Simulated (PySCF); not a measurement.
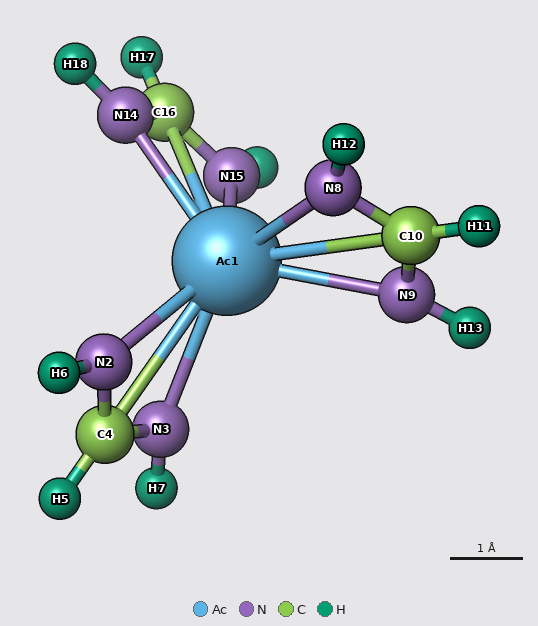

Figure 1. The structure as given in the input (ball-and-stick view, seen at a tilt; atoms are numbered from 1 in the order of the input). Sticks mark near contacts. Bond lengths as drawn: Ac–C 3.02 Å, Ac–N 2.62 Å, C–H 1.12 Å, C–N 1.34 Å and H–N 1.02 Å.

**Single-point calculation, with input and output: C$_{3}$H$_{9}$AcN$_{6}$**

- system: C$_{3}$H$_{9}$AcN$_{6}$ (Ac(amd)3)
- method: RKS BP86, Ac Stuttgart RSC 1997 with ECP60, N def2-SVP, C def2-SVP, H def2-SVP; non-relativistic Hamiltonian with a scalar-relativistic core potential; density fitting (PySCF 2.14.0)

It belongs to a series of runs on one base structure; here: finer grid at the relaxed geometry.

### The input
```python
mol = gto.M(atom='''
Ac     0.00000    -0.00000     0.00000
N      2.34975     0.23327     1.12989
N      2.34975    -0.23331    -1.12989
C      3.02439    -0.00002     0.00000
H      4.14426    -0.00003     0.00000
H      2.95606     0.40125     1.93787
H      2.95605    -0.40129    -1.93787
N     -1.37689     1.91831     1.12989
N     -0.97282     2.15159    -1.12989
C     -1.51217     2.61921     0.00000
H     -2.07210     3.58905     0.00000
H     -1.82552     2.35940     1.93787
H     -1.13049     2.76066    -1.93787
N     -0.97286    -2.15158     1.12989
N     -1.37693    -1.91828    -1.12989
C     -1.51222    -2.61918    -0.00000
H     -2.07216    -3.58902    -0.00000
H     -1.13054    -2.76064     1.93787
H     -1.82556    -2.35937    -1.93787''',
    basis={'Ac': 'Stuttgart RSC 1997', 'N': 'def2-SVP', 'C': 'def2-SVP', 'H': 'def2-SVP'},
    ecp={'Ac': 'Stuttgart RSC 1997'},
    charge=0, spin=0)
mf = dft.RKS(mol, xc='B88,P86')
mf.grids.atom_grid = (75, 302)  # f atoms: at least (60, 302), unpruned
mf = mf.density_fit()  # Ac AutoAux, N def2-universal-JKFIT, C def2-universal-JKFIT, H def2-universal-JKFIT
mf.conv_tol = 1e-09; mf.max_cycle = 55
mf.kernel(dm0)
```

The script is an equivalent of the set-up of the self-consistent field. The run itself was carried out by a driver, which started from the orbitals of the step before it where there was one and computed the further properties.

Machine: 4 threads of Intel Xeon @ 2.80GHz (Skylake/Cascade Lake), 24 GiB of memory available, shared host.

Launched with:
```bash
OMP_NUM_THREADS=4 python <driver script>
```

### What the program printed
```
init E= -823.926917586124
  HOMO = -0.178909842510731  LUMO = -0.0205820629835505  gap/eV = 4.30832
cycle= 1 E= -823.926917589104  delta_E= -2.98e-09  |g|= 0.000438  |ddm|= 0.0444
  HOMO = -0.178893072154563  LUMO = -0.0205881718097612  gap/eV = 4.30770
cycle= 2 E= -823.926917141092  delta_E= 4.48e-07  |g|= 0.00143  |ddm|= 0.00172
  HOMO = -0.178902777100019  LUMO = -0.0205859894636535  gap/eV = 4.30802
cycle= 3 E= -823.926917631996  delta_E= -4.91e-07  |g|= 0.00012  |ddm|= 0.00134
  HOMO = -0.178905844138391  LUMO = -0.0205849003315087  gap/eV = 4.30813
cycle= 4 E= -823.926917635306  delta_E= -3.31e-09  |g|= 7.6e-06  |ddm|= 0.000105
  HOMO = -0.178905329456777  LUMO = -0.0205845724767063  gap/eV = 4.30813
cycle= 5 E= -823.92691763531  delta_E= -4.32e-12  |g|= 6.36e-06  |ddm|= 1.91e-05
  HOMO = -0.178905673453484  LUMO = -0.0205848676701803  gap/eV = 4.30813
Extra cycle  E= -823.926917635231  delta_E= 7.94e-11  |g|= 1.94e-05  |ddm|= 2.32e-05
converged SCF energy = -823.926917635231
```

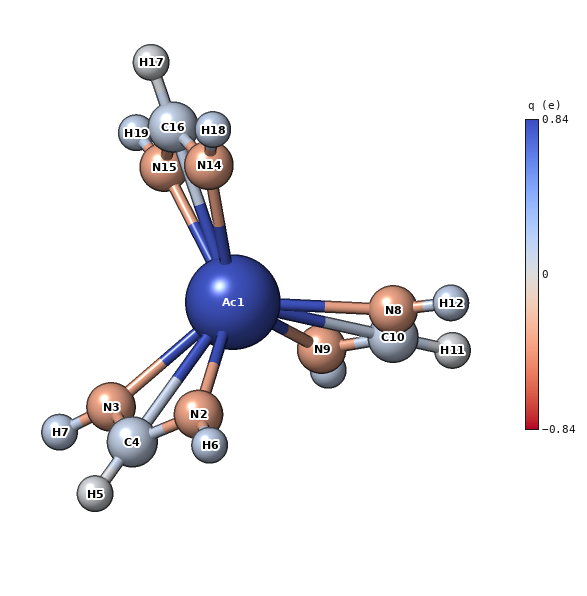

Figure 2. Mulliken charges, as the colour of each atom (ball-and-stick view, seen at a tilt; atoms are numbered from 1 in the order of the input). By element: Ac +0.80, N −0.34, C +0.11 and H +0.02 to +0.14 e.

### Results in brief

- outcome: converged
- total energy: −823.926918 hartree
- HOMO: −4.87 eV
- LUMO: −0.56 eV
- largest force (length of the vector): 0.005 eV/Å
- dipole moment: 0.00 D
- wall time: 44 s (CPU time 2.9 min)
- peak memory: 5.6 GiB
